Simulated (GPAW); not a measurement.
Input file:

```
from ase.dft.bandgap import bandgap
from ase.io import read, write
from ase.units import Bohr, GPa
from gpaw import GPAW, PW
from gpaw.elf import elf_from_dft_calculation

atoms = read('POSCAR')

calc = GPAW(mode=PW(510),
            xc='MGGA_X_R2SCAN+MGGA_C_R2SCAN',
            kpts={'size': (5, 5, 5), 'gamma': True},
            occupations={'name': 'fermi-dirac', 'width': 0.01},
            setups={'Pt': '10'},
            nbands=-11,
            convergence={'density': 1e-05, 'energy': 1e-05},
            maxiter=150,
            txt='gpaw.txt')
atoms.calc = calc
energy = atoms.get_potential_energy()
forces = atoms.get_forces()
stress = atoms.get_stress()
calc.write('gs.gpw')
write('result.traj', atoms)
print(f'Energy: {energy:.6f} eV')
print('Forces (eV/A):')
print(forces.round(4))
print('Stress (GPa):', (stress / GPa).round(3))
print('Fermi level:', round(calc.get_fermi_level(), 4), 'eV')
print(f'Gap: {bandgap(calc)[0]:.4f} eV, direct: {bandgap(calc, direct=True)[0]:.4f} eV')

# fields on the real-space grid
write('density.cube', atoms, data=calc.get_pseudo_density() * Bohr**3)
write('potential.cube', atoms, data=calc.get_electrostatic_potential())
write('elf.cube', atoms, data=elf_from_dft_calculation(calc).data)
```

Command:

```sh
OMP_NUM_THREADS=1 python run.py
```

Below, planes, directions and counts refer to the conventional cell (a = 5.34 Å, b = 5.34 Å, c = 5.34 Å, α = 90.00°, β = 90.00°, γ = 90.00°).

Space group Fm-3m; a generated structure, not necessarily the stable one; built by placing these elements on a known structure type; computed pressure about −18 GPa in this cell.

All numbers below come from GPAW 26.7.0, Kohn-Sham DFT of a periodic cell, r2SCAN, GPAW PAW data sets (gpaw-data 1.2.1), other valence.

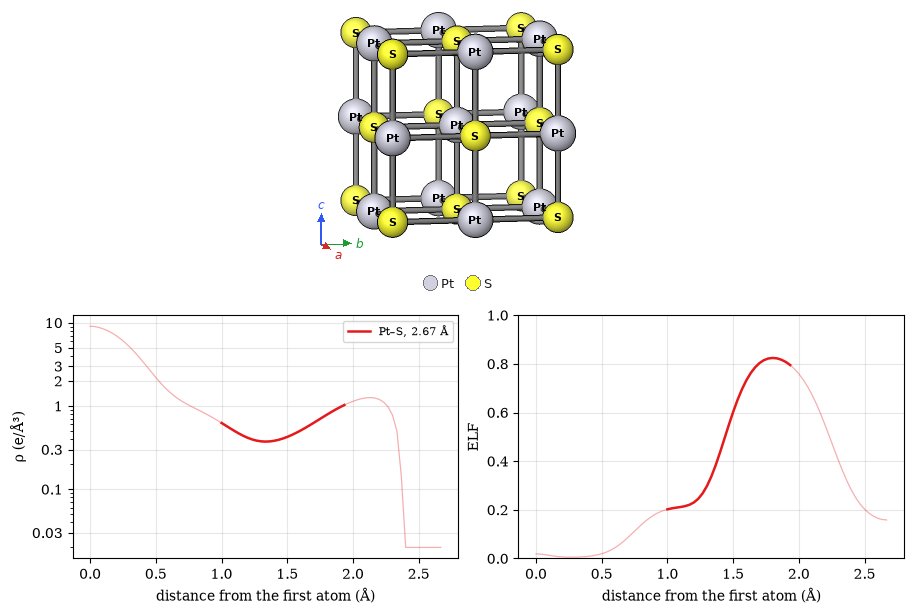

PtS. Valence pseudo-density and electron localisation function along straight lines between neighbouring atoms. Thin, pale parts lie inside the atomic spheres. The structure is drawn too.

In a PAW calculation such maps are meaningful between the atoms, not at the nuclei.

What can be read from the curves?

Pt–S (2.67 Å): the density is about 0.37 e/Å³ at the midpoint; the ELF peaks at about 0.80 in the valence shell of S, 0.9 Å from its nucleus, and is about 0.35 at the midpoint.

Run time: the GPAW run behind this (2 atoms in its input) needed 12 s on one thread of Arm Neoverse V2. The host was shared with other jobs, which can slow a run.
